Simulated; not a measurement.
**Rb2ZrO3: a trial structure relaxed**

Where does Rb2ZrO3 go from the start given, ScCo3B2 type (P6/mmm, No. 191)?

Program: an electronic-structure code. Level of theory: DFT PBE, scalar-relativistic, plane waves, PAW. These are calculated values, not measurements.

**1. The starting structure**

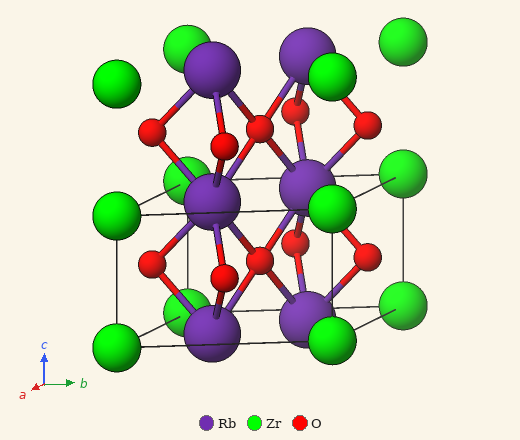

Start, viewed slightly off an axis; rubidium purple, zirconium green, oxygen red. 1×1×2 cells are drawn. Atoms on the faces are drawn again on the opposite ones.

Structure file:

```
CELL_PARAMETERS angstrom
6.04552 0.00000 0.00000
-3.02276 5.23557 0.00000
0.00000 0.00000 3.68123
ATOMIC_POSITIONS crystal
Rb 0.33333 0.66667 0.00000
Rb 0.66667 0.33333 0.00000
Zr 0.00000 0.00000 0.00000
O 0.50000 0.00000 0.50000
O 0.50000 0.50000 0.50000
O 0.00000 0.50000 0.50000
```

**2. Probe: one point at the start**

The input, input.yaml:

```yaml
crystal:
  lattice:
    - [6.0455209289, 0.0, 0.0]
    - [-3.0227604644, 5.2355747035, 0.0]
    - [0.0, 0.0, 3.6812257997]
  atoms:
    - { symbol: Rb, position: [0.3333333333, 0.6666666667, 0.0] }
    - { symbol: Rb, position: [0.6666666667, 0.3333333333, 0.0] }
    - { symbol: Zr, position: [0.0, 0.0, 0.0] }
    - { symbol: O, position: [0.5, 0.0, 0.5] }
    - { symbol: O, position: [0.5, 0.5, 0.5] }
    - { symbol: O, position: [0.0, 0.5, 0.5] }
basis:
  ecutwfc: 420
kpoints:
  mp_grid: { grid: [6, 6, 6] }
hamiltonian:
  xc: pbe
scf:
  occupations: { method: gaussian, width: 0.1 }
  lower_state_search: "off"
output:
  forces: true
  stress: true
  eigenvalues: true
```

Command:

```bash
> dft run input.yaml --threads 1 --pin off --max-ram 2560MiB --backend cpu --events-out ev --progress --plain --runs-dir out
```

The program printed, shortened:

```text
[...]
SCF converged after 10 iterations
Free energy (F): -12409.545898 eV
[...]
E sigma→0 (E₀):  -12409.522284 eV
Entropy (-TS):   -0.047228 eV (-7.871 meV/atom)
Fermi energy:    6.545310 eV
[...]
--- Forces (eV/Å), atoms counted from 1 ---
  atom   1  Rb     0.00000000     0.00000000     0.00000000
  atom   2  Rb    -0.00000000    -0.00000000     0.00000000
  atom   3  Zr     0.00000000     0.00000000     0.00000000
  atom   4  O      0.00000000     0.00000000     0.00000000
  atom   5  O      0.00000000     0.00000000     0.00000000
  atom   6  O      0.00000000     0.00000000     0.00000000
[...]
--- Stress (GPa, compression-positive) ---
        4.148402      -0.000000       0.000000
       -0.000000       4.148402       0.000000
        0.000000       0.000000      -1.204927
  P = ⅓ Tr σ = 2.3640 GPa (23.640 kbar)
--- Band table (eV; the first three rows and the last of 28) ---
[...]
```

Wall time 7 s (1 thread of Arm Neoverse V1, shared host); peak memory 0.39 GiB.

The probe gives pressure 2.4 GPa, largest force 0.00 eV/Å, gap on this mesh none (metal). By this gap the next run takes a mesh of 6×6×10.

(Part 1 of 3 ends here.)
